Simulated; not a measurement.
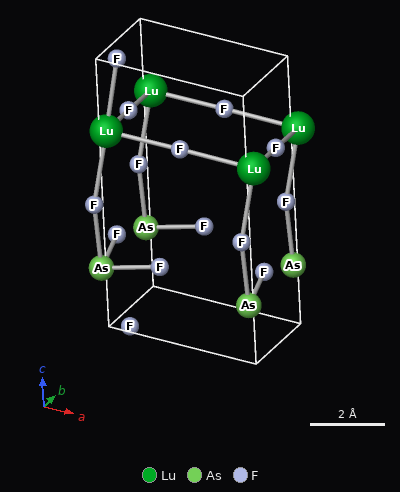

The input geometry (ball-and-stick view of the cell of the calculation, seen slightly off an axis). An atom can appear more than once, as a periodic image.

Run report: LuAsF₆, band-structure calculation

LuAsF₆ (Cm, 8 atoms in the cell), computed with DFT, r2SCAN+rVV10, plane waves, PAW, no spin polarisation.

The structure was built on a prototype by a generator; it need not be a known phase. The geometry comes from this level: r2scan-rvv10.

**The input**
```yaml
crystal:
  lattice:
    - [2.9724249931, -3.0667801935, -0.335714667]
    - [2.9724249931, 3.0667801935, -0.335714667]
    - [-0.9186735252, 0.0, 7.9737457898]
  atoms:
    - { symbol: Lu, position: [1.0371194379, 1.0371194379, 0.7302372055] }
    - { symbol: As, position: [-0.023055547, -0.023055547, 0.2196047286] }
    - { symbol: F, position: [0.3818727186, -0.0352538119, 0.2818536764] }
    - { symbol: F, position: [-0.0352538119, 0.3818727186, 0.2818536764] }
    - { symbol: F, position: [0.5372643964, 1.0366101986, 0.7319793191] }
    - { symbol: F, position: [1.0366101986, 0.5372643964, 0.7319793191] }
    - { symbol: F, position: [-0.0448961639, -0.0448961639, 0.456134859] }
    - { symbol: F, position: [0.1103397613, 0.1103397613, 1.0003581958] }
kpoints:
  mp_grid: { grid: [8, 8, 4] }
  band_path:
    path:
      - [0.0, 0.0, 0.0]
      - [0.0, 0.0, 0.5]
      - [-0.4803436805, 0.4803436805, 0.5]
      - [-0.5196563195, -0.4803436805, 0.5]
      - [-0.5, -0.5, 0.5]
      - [-0.5, 0.5, 0.0]
      - [-0.5, 0.0, 0.5]
      - [-0.5, 0.0, 0.0]
    npoints: 1
hamiltonian:
  xc: r2scan
  dispersion: rvv10
scf:
  occupations: { method: fermi_dirac, width: 0.03 }
  n_extra_bands: 6
output:
  forces: true
  stress: true
  eigenvalues: true
```

Hardware: 4 threads of Intel Xeon (Granite Rapids), 32 GiB of memory available, shared host.

Launched with:
```bash
dft run input.yaml --threads 4 --pin off --max-ram 4608MiB --backend cpu --events-out ev --progress --plain --runs-dir out
```

**The program's output**
```
scf.n_extra_bands = 6 over 41 filled bands (N_el = 82.0): the run solves 47 bands
Engine: dft, x86_64-unknown-linux-gnu
Pseudopotentials: kind: paw
Pseudopotential: Lu, paw, valence charge 25, recommended cutoff 500 eV (meta_gga), Lu.paw
Pseudopotential: As, paw, valence charge 15, recommended cutoff 500 eV (meta_gga), As.paw
Pseudopotential: F, paw, valence charge 7, recommended cutoff 500 eV (meta_gga), F.paw
Functional definition: r2SCAN+rVV10
  parameter k0 = 0.174
  parameter k1 = 0.065
  parameter a1 = 4.9479
  exchange = r2scan_x(k0 = k0, k1 = k1, a1 = a1)
  correlation = r2scan_c + rvv10(11.95, 0.0093)
Crystal: 8 atoms, lattice volume = 143.482 Å³
Basis set: ecut = 500 eV, 3647 PW (Γ), exchange–correlation on 144×144×288 points (64 copies of the dense FFT grid, shifted against one another)
Bands: 47, of which v1, the nominal top of the filled ones, is band 41 counted from 1 (40 counted from 0)
Symmetry: 2 space group operations
Space group: Cm (ITA 8), of the structure as read, at distance tolerance 5.2e-5 Å
k-points: 78 of 256 (time reversal used)
Non-local potential: Lu, projectors of the file, l = 0: 3, l = 1: 2, l = 2: 2, l = 3: 3
Non-local potential: As, projectors of the file, l = 0: 2, l = 1: 2, l = 2: 3, l = 3: 1
Non-local potential: F, projectors of the file, l = 0: 2, l = 1: 2, l = 2: 1
PAW form: soft (Blöchl's): semilocal exchange-correlation on the pseudo side does not see the compensation charge
rVV10 density: all electrons in the spheres
PAW frozen core: Lu, regenerated for the run's functional (the file was generated under x = pbe(κ = 0.804, μ = 0.2195149727645171), c = pbe(β = 0.06672455060314922))
PAW frozen core: As, regenerated for the run's functional (the file was generated under x = pbe(κ = 0.804, μ = 0.2195149727645171), c = pbe(β = 0.06672455060314922))
PAW frozen core: F, regenerated for the run's functional (the file was generated under x = pbe(κ = 0.804, μ = 0.2195149727645171), c = pbe(β = 0.06672455060314922))
PAW one-centre angular grid: Lu, 974 points (default); XC on 160 Gauss nodes
PAW one-centre angular grid: As, 590 points (default); XC on 160 Gauss nodes
PAW one-centre angular grid: F, 302 points (default); XC on 160 Gauss nodes
Initial density: superposition of atomic densities (neutral atoms: chi_scale 0, normalization atom), corrected by the library's trained network
Initial wavefunctions: pseudopotential atomic-orbital guess
Functional: x = r2scan, c = r2scan + rvv10(b = 11.95, C = 0.0093); τ floored in thin density (d = 2e-4 eV/Å³)
SCF iter   1: F=—  HF=-24468.966906 eV  |F-HF|=—  |Δ(HF+E_count)|=         —  Δρ=7.65e-3  dr2=6.93e-2  dr2_τ=2.39e-1  ethr=1.77e-3  ⟨swp⟩=6.0  Hψ=13774  notcnv=0
preconditioner: auto → Resta (q_TF=auto, 2.485 Å⁻¹)  ε∞=3.6  [insulator: Δε(μ)=6.186 eV  Ē_g=16.134 eV  σ=0.030 eV  W_gap=1.00  n_scr=40 (ndim 8)  ℏωp=25.9 eV  f_vac=0.349  D(μ)=0.00/eV (n_scr^D=0)  ε∞_Penn≈3.6]
SCF iter   2: F=—  HF=-24469.057752 eV  |F-HF|=—  |Δ(HF+E_count)|=   9.08e-2  Δρ=4.48e-3  dr2=1.75e-2  dr2_τ=4.30e-3  ethr=8.45e-5  ⟨swp⟩=3.0  Hψ=8168  notcnv=0  defer=128
SCF iter   3: F=—  HF=-24469.050057 eV  |F-HF|=—  |Δ(HF+E_count)|=   7.70e-3  Δρ=2.77e-3  dr2=6.26e-3  dr2_τ=7.24e-4  ethr=2.13e-5  ⟨swp⟩=2.5  Hψ=7126  notcnv=0  defer=128
SCF iter   4: F=—  HF=-24469.049740 eV  |F-HF|=—  |Δ(HF+E_count)|=   3.18e-4  Δρ=8.81e-4  dr2=1.25e-3  dr2_τ=8.71e-5  ethr=7.64e-6  ⟨swp⟩=2.1  Hψ=5231  notcnv=0  defer=121
SCF iter   5: F=—  HF=-24469.049589 eV  |F-HF|=—  |Δ(HF+E_count)|=   1.51e-4  Δρ=1.73e-4  dr2=6.73e-5  dr2_τ=4.71e-6  ethr=1.52e-6  ⟨swp⟩=2.0  Hψ=5653  notcnv=0  defer=121
SCF iter   6: F=—  HF=-24469.049714 eV  |F-HF|=—  |Δ(HF+E_count)|=   1.25e-4  Δρ=9.07e-5  dr2=1.77e-5  dr2_τ=7.46e-7  ethr=8.21e-8  ⟨swp⟩=2.0  Hψ=6743  notcnv=0  defer=121
SCF iter   7: F=—  HF=-24469.049711 eV  |F-HF|=—  |Δ(HF+E_count)|=   3.17e-6  Δρ=3.72e-5  dr2=2.31e-6  dr2_τ=2.03e-7  ethr=2.15e-8  ⟨swp⟩=2.0  Hψ=6675  notcnv=0  defer=121
SCF iter   8: F=—  HF=-24469.049711 eV  |F-HF|=—  |Δ(HF+E_count)|=   2.21e-7  Δρ=1.39e-5  dr2=4.47e-7  dr2_τ=2.53e-8  ethr=2.81e-9  ⟨swp⟩=2.0  Hψ=6677  notcnv=0  defer=121
SCF iter   9: F=—  HF=-24469.049711 eV  |F-HF|=—  |Δ(HF+E_count)|=   2.08e-7  Δρ=1.36e-5  dr2=1.75e-7  dr2_τ=1.48e-8  ethr=1.22e-10  ⟨swp⟩=10.3  Hψ=16664  notcnv=0
SCF iter  10: F=-24469.049711 eV  HF=-24469.049711 eV  |F-HF|=2.87e-9  |Δ(HF+E_count)|=   3.00e-8  Δρ=3.08e-6  dr2=9.32e-9  dr2_τ=1.65e-9  ethr=1.22e-10  ⟨swp⟩=4.8  Hψ=14118  notcnv=0
SCF 1 converged in 10 iterations: F = -24469.049711 eV  dr2 = 9.32e-9
  greatest PAW one-centre occupation: 1.000 electrons in one spin orbital (limit 2), on the As atom at site 1 (counted from 0), in its partial waves of l = 2
```

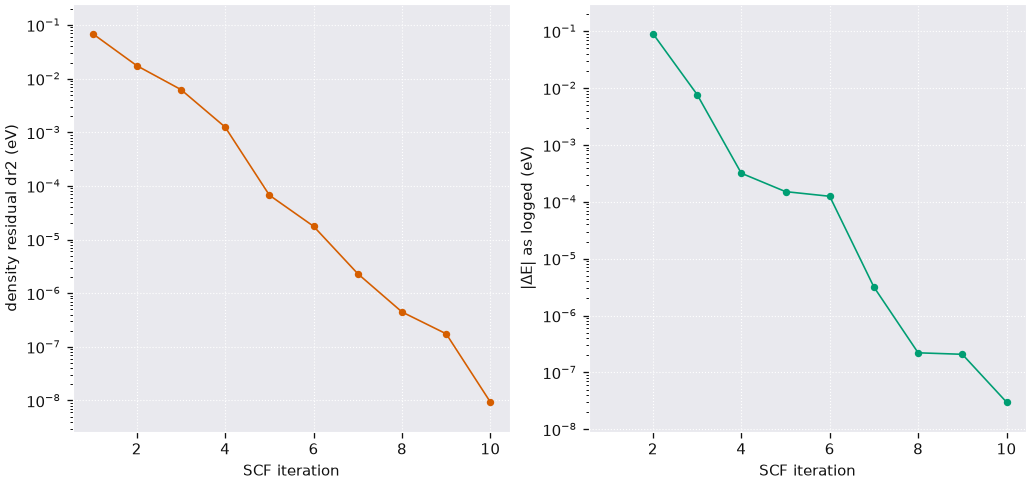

Convergence of the self-consistent field: density residual dr2 and size of the energy change against the SCF iteration. The residual falls at every step.

```
NSCF: frozen V_eff on 8 k-points
SCF converged after 10 iterations
Free energy (F): -24469.049711 eV
Harris-Foulkes:  -24469.049711 eV  (|F-HF|=2.87e-9)
Internal energy: -24469.049711 eV  (E = F + TS)
E sigma→0 (E₀):  -24469.049711 eV
Fermi energy:    4.329084 eV
--- Per-component energies (eV) ---
  E_band       = -921.173925
  E_kinetic    = 1765.771314
  E_local      = -15798.757431  (includes V_loc(G=0)·N_el)
  E_nonlocal   = 340.363068
  E_hartree    = 6800.897707
  E_xc         = -755.775217
  E_vxc        = -1069.654803  (∫ρ·V_xc dr)
  E_paw        = -10450.008315  (= ΣΔE_a)
  E_vpaw       = 166.675102  (= ΣTr[D̂ρ^β])
  E_aug_tail   = 0.003962  (compensation charges beyond the density's cutoff)
  E_vtau       = 72.627289  (kinetic-family band-sum trace: ∫τ·v_τ [+ j·A + Jᵃ·Aᵃ] dr)
  E_ewald      = -6370.576567
  E_core_change = -0.968234  (= ΣΔE_core)
  E_smearing   = -0.000000  (= −TS)
  E_closure    = 0.000000  (closes the sum)
  Σ components = -24469.049711   (vs F -24469.049711, Δ=0.00e0)
--- Forces (eV/Å), atoms counted from 1 ---
  atom   1  Lu     0.00102468     0.00000000    -0.00212079
  atom   2  As     0.00763828     0.00000000    -0.00602251
  atom   3  F     -0.00106637    -0.00148024     0.00036349
  atom   4  F     -0.00106637     0.00148024     0.00036349
  atom   5  F     -0.00126839     0.00074019    -0.00152851
  atom   6  F     -0.00126839    -0.00074019    -0.00152851
  atom   7  F      0.00144903     0.00000000     0.00183497
  atom   8  F     -0.00542173     0.00000000     0.00870845
  max |Σ_I F_I| component: 7.01e-5 eV/Å
--- Stress (GPa, compression-positive) ---
       -0.008635       0.000000       0.019453
        0.000000       0.005757       0.000000
        0.019454       0.000000      -0.012722
  P = ⅓ Tr σ = -0.0052 GPa (-0.052 kbar)
--- Band table (eV; the first three rows and the last of 78) ---
  k-point 0: bands = ["-52.9695", "-34.4369", "-34.3871", "-34.3392", "-34.2710", "-34.2027", "-23.8013", "-23.1463", "-23.1307", "-22.9363", "-21.8296", "-21.3304", "-21.1923", "-21.1025", "-20.5233", "-7.5079", "-4.4576", "-4.0454", "-3.6388", "-2.0471", "-1.9181", "-1.7071", "-1.6925", "-1.5632", "-1.3421", "-1.2482", "-1.2332", "-1.2220", "-1.1362", "-1.0998", "-1.0908", "-0.9355", "-0.7365", "0.0948", "0.1138", "0.2886", "0.2937", "0.3419", "0.5374", "0.6650", "0.7114", "7.8564", "8.6681", "8.9843", "9.1354", "9.2868", "9.3832"]
  k-point 1: bands = ["-52.9695", "-34.4369", "-34.3871", "-34.3392", "-34.2710", "-34.2027", "-23.8233", "-23.1463", "-23.1307", "-22.8725", "-21.8296", "-21.4254", "-21.1986", "-21.1025", "-20.4633", "-7.4575", "-4.4585", "-4.2451", "-3.6214", "-1.9150", "-1.9130", "-1.7127", "-1.6881", "-1.5709", "-1.3411", "-1.2415", "-1.2333", "-1.2265", "-1.1415", "-1.1125", "-1.0990", "-0.9452", "-0.7367", "0.0787", "0.0964", "0.2894", "0.2912", "0.3422", "0.6552", "0.6655", "0.7341", "7.5839", "8.8692", "9.0067", "9.0496", "9.3595", "9.4733"]
  k-point 2: bands = ["-52.9695", "-34.4370", "-34.3871", "-34.3392", "-34.2710", "-34.2027", "-23.8434", "-23.1463", "-23.1307", "-22.8057", "-21.8296", "-21.5200", "-21.2010", "-21.1025", "-20.4126", "-7.4039", "-4.4594", "-4.4221", "-3.6142", "-1.9081", "-1.7829", "-1.7201", "-1.6834", "-1.5853", "-1.3437", "-1.2360", "-1.2352", "-1.2285", "-1.1583", "-1.1175", "-1.1140", "-0.9479", "-0.7369", "0.0559", "0.0959", "0.2904", "0.2937", "0.3424", "0.6661", "0.6911", "0.8261", "7.3788", "8.9345", "8.9905", "9.0768", "9.4446", "9.5369"]
  k-point 77: bands = ["-52.9667", "-34.4364", "-34.3845", "-34.3377", "-34.2707", "-34.2030", "-24.0113", "-23.9881", "-23.8072", "-22.6084", "-21.9822", "-21.5679", "-20.4524", "-19.8362", "-19.8014", "-8.5071", "-4.3096", "-3.2662", "-3.1688", "-3.0013", "-2.7176", "-2.2474", "-2.1742", "-2.1413", "-1.9643", "-1.8783", "-1.6939", "-1.0615", "-0.8588", "-0.7650", "-0.7199", "-0.5476", "-0.4310", "0.0914", "0.0991", "0.1168", "0.1209", "0.1650", "0.2439", "0.2848", "1.2661", "7.4165", "8.3251", "9.2826", "10.2801", "10.3587", "10.4038"]
```

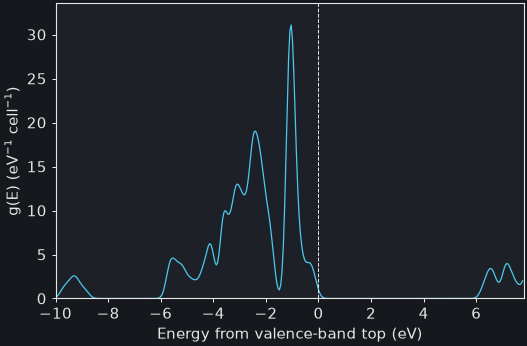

Density of states (the curve is built from the levels of the k mesh with Gaussians 0.3 eV wide, which also blur the band edges), with energies from the valence-band top. There is a gap of 6.11 eV on the k-point mesh. Small ripples come from the finite k-point mesh.

**Key numbers**

```json
{"quantity": "outcome", "value": "converged"}
{"quantity": "space group (tolerance 0.01 Å)", "value": "Cm (8)"}
{"quantity": "electrons treated", "value": "82"}
{"quantity": "free energy", "value": "−24469.0497 eV"}
{"quantity": "Fermi energy", "value": "4.329 eV"}
{"quantity": "gap on the k-point mesh", "value": "6.11 eV"}
{"quantity": "pressure", "value": "−0.01 GPa"}
{"quantity": "largest force (length of the vector)", "value": "0.010 eV/Å"}
{"quantity": "wall time", "value": "21 s (CPU time 81 s)"}
{"quantity": "peak memory", "value": "1.2 GiB"}
```
